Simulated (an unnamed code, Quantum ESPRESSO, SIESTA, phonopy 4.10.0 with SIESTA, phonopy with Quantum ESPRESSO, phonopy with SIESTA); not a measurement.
# W2CF2 (P-3m1): zone-centre modes from displaced atoms, part 2 of 2

Wanted: relaxed cell and Γ modes of W2CF2 (P-3m1), from more than one program.

Quantum ESPRESSO 7.5; DFT LDA, scalar-relativistic, plane waves, JTH PAW pseudopotentials (first level; the others are named where they enter).

So far. Step 5 (Force constants by phonopy, Quantum ESPRESSO LDA (own …): The lowest optical mode at Γ lies at 121 cm⁻¹.

**6. The level's own cell, SIESTA LDA TZP**

A level has its own equilibrium cell, which is sought here; levels that aren't relaxed below take the first one's cell. Strictly confined atomic orbitals (TZP) keep the basis small; forces then carry an error of the basis and a ripple from the real-space grid.

This step: DFT LDA, numerical atomic orbitals (TZP), PseudoDojo norm-conserving pseudopotentials converted to PSML (SIESTA 5.4.2).

File relax.py:

```python
import os
import numpy as np
from ase.io import read, write
from ase.units import Rydberg
from ase.calculators.siesta import Siesta
from ase.calculators.siesta.parameters import Species
from ase.constraints import FixSymmetry
from ase.optimize import BFGS
from ase.filters import FrechetCellFilter

def calculator(label):
    return Siesta(label='siesta', directory=label, command='mpirun -n 4 siesta < PREFIX.fdf > PREFIX.out', xc='PW92', basis_set='TZP',
                  energy_shift=0.01 * Rydberg, mesh_cutoff=800 * Rydberg, spin='non-polarized', pseudo_path=os.path.abspath('pseudo'), symlink_pseudos=True,
                  species=[Species(symbol=e, basis_set='TZP', pseudopotential=e + '.psml') for e in ['C', 'W', 'F']],
                  fdf_arguments={'kgrid.MonkhorstPack': ['12 0 0 0.0', '0 12 0 0.0', '0 0 1 0.0'], 'SCF.DM.Tolerance': 1e-6, 'MaxSCFIterations': 200, 'SCF.MustConverge': True,
                                 'ElectronicTemperature': '0.1 eV', 'SCF.Mixer.Weight': 0.2, 'SCF.Mixer.History': 8, 'Diag.ParallelOverK': True,
                                 'Grid.CellSampling': ['0.5 0.5 0.0', '0.5 0.0 0.5', '0.0 0.5 0.5']})

atoms = read('POSCAR')
atoms.set_constraint(FixSymmetry(atoms, symprec=1e-3))
atoms.calc = calculator('relax')
opt = BFGS(FrechetCellFilter(atoms, mask=[1, 1, 0, 0, 0, 1]), trajectory='relax.traj')
if not opt.run(fmax=0.002, steps=80):
    raise RuntimeError('relaxation not converged')
print('cell', atoms.cell.cellpar().round(4), 'volume per atom', round(atoms.get_volume() / len(atoms), 4))
```

File POSCAR:

```
C  W  F 
 1.0000000000000000
     3.2493962753106787    0.0000000000000000    0.0000000000000000
    -1.6246981126553395    2.8140597358153379    0.0000000000000000
     0.0000000000000000    0.0000000000000000   20.0000000000000000
 C   W   F  
   1   2   2
Direct
  0.0000000000000000  0.0000000000000000  0.5000000000000000
  0.3333333333333333  0.6666666666666666  0.5461100000000000
  0.6666666666666666  0.3333333333333333  0.4538900000000000
  0.6666666666666666  0.3333333333333333  0.6110016000000000
  0.3333333333333333  0.6666666666666666  0.3889984000000000
```

Run with:

```bash
$ python relax.py
```

Output:

```text
[clock times left out]
Step          Energy          fmax
BFGS:    0    -5630.124170        0.790656
BFGS:    1    -5630.135532        0.128158
BFGS:    2    -5630.136297        0.090708
BFGS:    3    -5630.136709        0.067567
BFGS:    4    -5630.137148        0.064714
BFGS:    5    -5630.137260        0.026395
[...]
BFGS:    9    -5630.137405        0.013867
BFGS:   10    -5630.137408        0.002497
BFGS:   11    -5630.137408        0.000172
cell [  3.25   3.25  20.    90.    90.   120.  ] volume per atom 36.5897
```

Relaxation path:

| step | energy less that of the first step (eV) | largest force (eV/Å) | volume (Å³) |
| --- | --- | --- | --- |
| 1 | 0.0000 | 0.7907 | 182.88 |
| 2 | -0.0114 | 0.1282 | 182.89 |
| 3 | -0.0121 | 0.0907 | 182.84 |
| 4 | -0.0125 | 0.0676 | 182.77 |
| 5 | -0.0130 | 0.0647 | 182.66 |
| 6 | -0.0131 | 0.0246 | 182.64 |
| 7 | -0.0131 | 0.0050 | 182.68 |
| 8 | -0.0132 | 0.0219 | 182.75 |
| 9 | -0.0132 | 0.0270 | 182.86 |
| 10 | -0.0132 | 0.0139 | 182.94 |
| 11 | -0.0132 | 0.0026 | 182.95 |
| 12 | -0.0132 | 0.0007 | 182.95 |

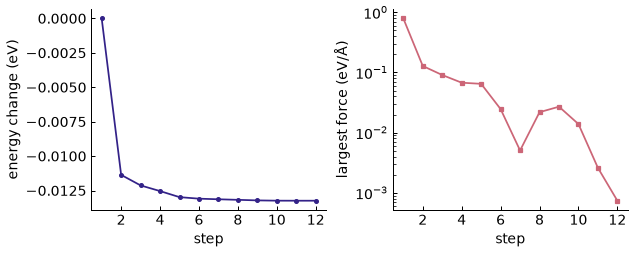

Energy and largest force along the relaxation.

| cell as run | before | after | change |
| --- | --- | --- | --- |
| a (Å) | 3.249 | 3.250 | +0.0 % |
| b (Å) | 3.249 | 3.250 | +0.0 % |

The atoms that moved most (Å, along periodic axes as changes of fractional coordinates times the final cell, across vacuum about the mean position):

| atom | dx | dy | dz | length |
| --- | --- | --- | --- | --- |
| F4 | 0.000 | 0.000 | -0.018 | 0.018 |
| F5 | 0.000 | 0.000 | 0.018 | 0.018 |
| W3 | 0.000 | 0.000 | -0.012 | 0.012 |
| W2 | 0.000 | 0.000 | 0.012 | 0.012 |

Final coordinates:

```
CELL_PARAMETERS angstrom
3.25000 0.00000 0.00000
-1.62500 2.81459 0.00000
0.00000 0.00000 20.00000
ATOMIC_POSITIONS crystal
C 0.00000 0.00000 0.50000
W 0.33333 0.66667 0.54669
W 0.66667 0.33333 0.45331
F 0.66667 0.33333 0.61011
F 0.33333 0.66667 0.38989
```

The free energy falls by 2.6 meV an atom, and the optimiser's largest gradient, the cell's included, ends at 1.7e-4 eV/Å.

**7. Displaced cells, SIESTA LDA TZP (own cell)**

File forces.py:

```python
import os
import numpy as np
from ase.io import read, write
from ase.units import Rydberg
from ase.calculators.siesta import Siesta
from ase.calculators.siesta.parameters import Species
from glob import glob

def calculator(label):
    return Siesta(label='siesta', directory=label, command='mpirun -n 4 siesta < PREFIX.fdf > PREFIX.out', xc='PW92', basis_set='TZP',
                  energy_shift=0.01 * Rydberg, mesh_cutoff=800 * Rydberg, spin='non-polarized', pseudo_path=os.path.abspath('pseudo'), symlink_pseudos=True,
                  species=[Species(symbol=e, basis_set='TZP', pseudopotential=e + '.psml') for e in ['C', 'W', 'F']],
                  fdf_arguments={'kgrid.MonkhorstPack': ['12 0 0 0.0', '0 12 0 0.0', '0 0 1 0.0'], 'SCF.DM.Tolerance': 1e-6, 'MaxSCFIterations': 200, 'SCF.MustConverge': True,
                                 'ElectronicTemperature': '0.1 eV', 'SCF.Mixer.Weight': 0.2, 'SCF.Mixer.History': 8, 'Diag.ParallelOverK': True,
                                 'Grid.CellSampling': ['0.5 0.5 0.0', '0.5 0.0 0.5', '0.0 0.5 0.5']})

forces = []
for name in sorted(glob('POSCAR-*')):
    atoms = read(name, format='vasp')
    atoms.calc = calculator(name.replace('POSCAR', 'disp'))
    forces.append(atoms.get_forces())
    print(name, 'energy', round(atoms.get_potential_energy(), 6), 'eV  largest force', round(float(abs(forces[-1]).max()), 5), 'eV/A', flush=True)
np.save('forces.npy', np.array(forces))
```

File POSCAR:

```
C  W  F 
 1.0000000000000000
     3.2500042002274054    0.0000000000000000    0.0000000000000000
    -1.6250021001137027    2.8145861998030610    0.0000000000000000
     0.0000000000000000    0.0000000000000000   20.0000000000000000
 C   W   F  
   1   2   2
Direct
  0.0000000000000000  0.0000000000000000  0.5000000000000000
  0.3333333333333333  0.6666666666666666  0.5466882000000001
  0.6666666666666665  0.3333333333333333  0.4533118000000000
  0.6666666666666665  0.3333333333333333  0.6101094000000000
  0.3333333333333333  0.6666666666666666  0.3898906000000000
```

File displace.py:

```python
import phonopy
from phonopy.interface.calculator import read_crystal_structure, write_supercells_with_displacements

cell, info = read_crystal_structure('POSCAR', interface_mode='vasp')
ph = phonopy.Phonopy(cell, supercell_matrix=[1, 1, 1], primitive_matrix='P')
ph.generate_displacements(distance=0.02, is_diagonal=False)
write_supercells_with_displacements('vasp', ph.supercell, ph.supercells_with_displacements)
ph.save('phonopy_disp.yaml')
print(len(ph.supercells_with_displacements), 'displaced supercells of', len(ph.supercell), 'atoms')
```

Run with:

```bash
$ python displace.py
$ python forces.py
```

Output:

```text
POSCAR-001 energy -5630.096422 eV  largest force 0.5056 eV/A
POSCAR-002 energy -5630.100083 eV  largest force 0.16105 eV/A
POSCAR-003 energy -5630.098166 eV  largest force 0.31348 eV/A
[...]
POSCAR-007 energy -5630.098462 eV  largest force 0.17682 eV/A
POSCAR-008 energy -5630.101068 eV  largest force 0.18125 eV/A
```

Worked out from the results:

```
net force left over, by displaced cell : 4.40e-4, 2.30e-4, 0.00274, 0.00367, 0.00178, 6.30e-4, 3.90e-4, 0.00173 eV/Å
```

The largest force components lie between 0.050 and 0.69 eV/Å.

**8. Force constants by phonopy, SIESTA LDA TZP (own cell)**

File phonons.py:

```python
import numpy as np
import phonopy

ph = phonopy.load('phonopy_disp.yaml', produce_fc=False, is_nac=False)
f = np.load('forces.npy')
ph.forces = f - f.mean(axis=1, keepdims=True)
ph.produce_force_constants()
ph.symmetrize_force_constants()
ph.run_qpoints([[0, 0, 0]])
print('THz', np.round(ph.qpoints.frequencies[0], 3))
ph.set_irreps([0, 0, 0], degeneracy_tolerance=0.05)
ph.show_irreps()
```

Run with:

```bash
$ python phonons.py
```

Output:

```text
THz [-0.     0.     0.     4.07   4.07   5.24   5.24   6.855  6.855  7.866
 10.985 11.372 13.167 23.014 23.014]

-------------------------------
  Irreducible representations
-------------------------------
q-point: [0. 0. 0.]
Point group: -3m
Point group at q-point: -3m

Original rotation matrices:

     1         2         3         4         5         6
 --------  --------  --------  --------  --------  --------
  1  0  0  -1  0  0   0 -1  0   0  1  0  -1  1  0   1 -1  0
  0  1  0   0 -1  0   1 -1  0  -1  1  0  -1  0  0   1  0  0
  0  0  1   0  0 -1   0  0  1   0  0 -1   0  0  1   0  0 -1

     7         8         9        10        11        12
 --------  --------  --------  --------  --------  --------
  0  1  0   0 -1  0   1 -1  0  -1  1  0  -1  0  0   1  0  0
  1  0  0  -1  0  0   0 -1  0   0  1  0  -1  1  0   1 -1  0
  0  0 -1   0  0  1   0  0 -1   0  0  1   0  0 -1   0  0  1

Transformation matrix:

 1.000  0.000  0.000
 0.000  1.000  0.000
 0.000  0.000  1.000

Rotation matrices after transformation matrix:

     E         i        C3        S6        C3        S6
 --------  --------  --------  --------  --------  --------
  1  0  0  -1  0  0   0 -1  0   0  1  0  -1  1  0   1 -1  0
  0  1  0   0 -1  0   1 -1  0  -1  1  0  -1  0  0   1  0  0
  0  0  1   0  0 -1   0  0  1   0  0 -1   0  0  1   0  0 -1

    C2'       sgd       C2'       sgd       C2'       sgd
 --------  --------  --------  --------  --------  --------
  0  1  0   0 -1  0   1 -1  0  -1  1  0  -1  0  0   1  0  0
  1  0  0  -1  0  0   0 -1  0   0  1  0  -1  1  0   1 -1  0
  0  0 -1   0  0  1   0  0 -1   0  0  1   0  0 -1   0  0  1

Character table:

  1 (  -0.000): Not found. Try adjusting tolerance value in IRREPS.
    ( 3,   0.0) ( 3, 180.0) ( 0,   0.0) ( 0,   0.0) ( 0,   0.0) ( 0,   0.0)
    ( 1, 180.0) ( 1,   0.0) ( 1, 180.0) ( 1,   0.0) ( 1, 180.0) ( 1,   0.0)

  4 (   4.070): Eg
    ( 2,   0.0) ( 2,   0.0) ( 1, 180.0) ( 1, 180.0) ( 1, 180.0) ( 1, 180.0)
    ( 0,   0.0) ( 0,   0.0) ( 0,   0.0) ( 0,   0.0) ( 0,   0.0) ( 0,   0.0)

  6 (   5.240): Eu
    ( 2,   0.0) ( 2, 180.0) ( 1, 180.0) ( 1,   0.0) ( 1, 180.0) ( 1,   0.0)
    ( 0,   0.0) ( 0,   0.0) ( 0,   0.0) ( 0,   0.0) ( 0,   0.0) ( 0,   0.0)

  8 (   6.855): Eg
    ( 2,   0.0) ( 2,   0.0) ( 1, 180.0) ( 1, 180.0) ( 1, 180.0) ( 1, 180.0)
    ( 0,   0.0) ( 0,   0.0) ( 0,   0.0) ( 0,   0.0) ( 0,   0.0) ( 0,   0.0)

 10 (   7.866): A1g
    ( 1,   0.0) ( 1,   0.0) ( 1,   0.0) ( 1,   0.0) ( 1,   0.0) ( 1,   0.0)
    ( 1,   0.0) ( 1,   0.0) ( 1,   0.0) ( 1,   0.0) ( 1,   0.0) ( 1,   0.0)

 11 (  10.985): A2u
    ( 1,   0.0) ( 1, 180.0) ( 1,   0.0) ( 1, 180.0) ( 1,   0.0) ( 1, 180.0)
    ( 1, 180.0) ( 1,   0.0) ( 1, 180.0) ( 1,   0.0) ( 1, 180.0) ( 1,   0.0)

 12 (  11.372): A1g
    ( 1,   0.0) ( 1,   0.0) ( 1,   0.0) ( 1,   0.0) ( 1,   0.0) ( 1,   0.0)
    ( 1,   0.0) ( 1,   0.0) ( 1,   0.0) ( 1,   0.0) ( 1,   0.0) ( 1,   0.0)

 13 (  13.167): A2u
    ( 1,   0.0) ( 1, 180.0) ( 1,   0.0) ( 1, 180.0) ( 1,   0.0) ( 1, 180.0)
    ( 1, 180.0) ( 1,   0.0) ( 1, 180.0) ( 1,   0.0) ( 1, 180.0) ( 1,   0.0)

 14 (  23.014): Eu
    ( 2,   0.0) ( 2, 180.0) ( 1, 180.0) ( 1,   0.0) ( 1, 180.0) ( 1,   0.0)
    ( 0,   0.0) ( 0,   0.0) ( 0,   0.0) ( 0,   0.0) ( 0,   0.0) ( 0,   0.0)
```

Numbers from this step:

| Item | Value |
| --- | --- |
| highest optical zone-centre mode (no LO-TO term) | 767.7 cm⁻¹ |
| lowest optical zone-centre mode | 135.8 cm⁻¹ |

No LO-TO term; unit eigenvectors of the mass-weighted matrix. Modes at Γ, with each element's share of the kinetic energy:

| mode | frequency (cm⁻¹) | C % | W % | F % |
| --- | --- | --- | --- | --- |
| 1 | 0.0 | 3 | 88 | 9 |
| 2 | 0.0 | 3 | 88 | 9 |
| 3 | 0.0 | 3 | 88 | 9 |
| 4 | 135.8 | 0 | 69 | 31 |
| 5 | 135.8 | 0 | 69 | 31 |
| 6 | 174.8 | 0 | 9 | 90 |
| 7 | 174.8 | 0 | 9 | 90 |
| 8 | 228.7 | 0 | 31 | 69 |
| 9 | 228.7 | 0 | 31 | 69 |
| 10 | 262.4 | 0 | 79 | 21 |
| 11 | 366.4 | 9 | 12 | 80 |
| 12 | 379.3 | 0 | 21 | 79 |
| 13 | 439.2 | 88 | 0 | 11 |
| 14 | 767.7 | 97 | 2 | 0 |
| 15 | 767.7 | 97 | 2 | 0 |

The highest optical mode goes from 758 cm⁻¹ in the first level to 768 cm⁻¹ in its own cell, of the same volume.

**9. Side by side: Quantum ESPRESSO LDA JTH PAW 50 (own cell) and SIESTA LDA TZP (own cell)**

Modes are matched by rank at each shared wavevector, so modes of unlike symmetry can be paired where their order differs.

Worked out from the results:

* root-mean-square difference: 20.52 cm⁻¹
* largest difference: 37.46 cm⁻¹

Mode numbers are those of the first run; the acoustic modes at Γ are left out. Frequencies side by side, by row:

| q (reciprocal lattice) | mode | Quantum ESPRESSO LDA JTH PAW 50 (own cell) (cm⁻¹) | SIESTA LDA TZP (own cell) (cm⁻¹) |
| --- | --- | --- | --- |
| 0 0 0 | 4 | 121.2 | 135.8 |
| 0 0 0 | 5 | 121.2 | 135.8 |
| 0 0 0 | 6 | 137.3 | 174.8 |
| 0 0 0 | 7 | 137.3 | 174.8 |
| 0 0 0 | 8 | 205.5 | 228.7 |
| 0 0 0 | 9 | 205.5 | 228.7 |
| 0 0 0 | 10 | 260.6 | 262.4 |
| 0 0 0 | 11 | 354.9 | 366.4 |
| 0 0 0 | 12 | 359.7 | 379.3 |
| 0 0 0 | 13 | 445.5 | 439.2 |
| 0 0 0 | 14 | 758 | 767.7 |
| 0 0 0 | 15 | 758 | 767.7 |

The largest difference on the solved modes is 37.5 cm⁻¹, 4.9 % of the first level's highest frequency, between 137 and 175 cm⁻¹ as paired by rank.

**10. All levels side by side**

Results are set side by side.

Optical modes at the zone centre, no LO-TO term. Levels:

| level | volume (Å³/atom) | highest (cm⁻¹) | median (cm⁻¹) | lowest optical (cm⁻¹) | imaginary modes |
| --- | --- | --- | --- | --- | --- |
| Quantum ESPRESSO LDA JTH PAW 50 (own cell) | 36.58 | 758 | 233.1 | 121.2 | 0 |
| SIESTA LDA TZP (own cell) | 36.59 | 767.7 | 245.5 | 135.8 | 0 |

The highest mode spans 758.0 to 767.7 cm⁻¹ over the rows.

**11. What came out**

```json
{"space group after relaxation": "P-3m1", "highest and lowest optical mode, Quantum ESPRESSO LDA JTH PAW 50 (own cell)": "758 and 121 cm⁻¹", "highest and lowest optical mode, SIESTA LDA TZP (own cell)": "768 and 136 cm⁻¹", "highest optical zone-centre mode (no LO-TO term) (first level)": "758.0 cm⁻¹"}
```

**Reading.** With Quantum ESPRESSO LDA the optical modes of W2CF2 at the zone centre run from 121 to 758 cm⁻¹, so it is stable at Γ. Each in its own relaxed cell, SIESTA LDA TZP misses Quantum ESPRESSO LDA JTH PAW 50 by 2.7 % of its highest frequency (root mean square). The levels ran on unlike k meshes (12×12×1 and 15×15×1), which enters the differences in a metal. Where modes are paired by rank, a crossing of modes can hide larger changes than these shares show. No row of the table has an imaginary mode at the zone centre; other wavevectors were not solved. These are harmonic frequencies at zero temperature: anharmonic shifts and linewidths and thermal expansion are left out. Spin-orbit coupling is left out, which can matter for the heavy elements here. The sheet is repeated along c with vacuum between and no cut of the Coulomb interaction. In a metal the frequencies hang on the k mesh and the smearing, most of all near Kohn anomalies. The unnamed code's run uses PAW files made for PBE under another functional. The sheet was typed on a prototype. The electrons are smeared by 0.1 eV in the forces, which acts like an electron temperature; in a metal or semimetal, modes can move by several per cent with it and with the k mesh.

[Host names and launcher messages were left out of these logs when they were recorded.]

[Logs are printed without paths, hosts, clocks, repeated set-up lines and the standing remarks that a program may print on its own settings, such as how far it seeks lower states.]

[Hosts, paths, dates, database ids (printed as entryN), source tags and the programs' standing remarks are cut or masked in the printed files.]
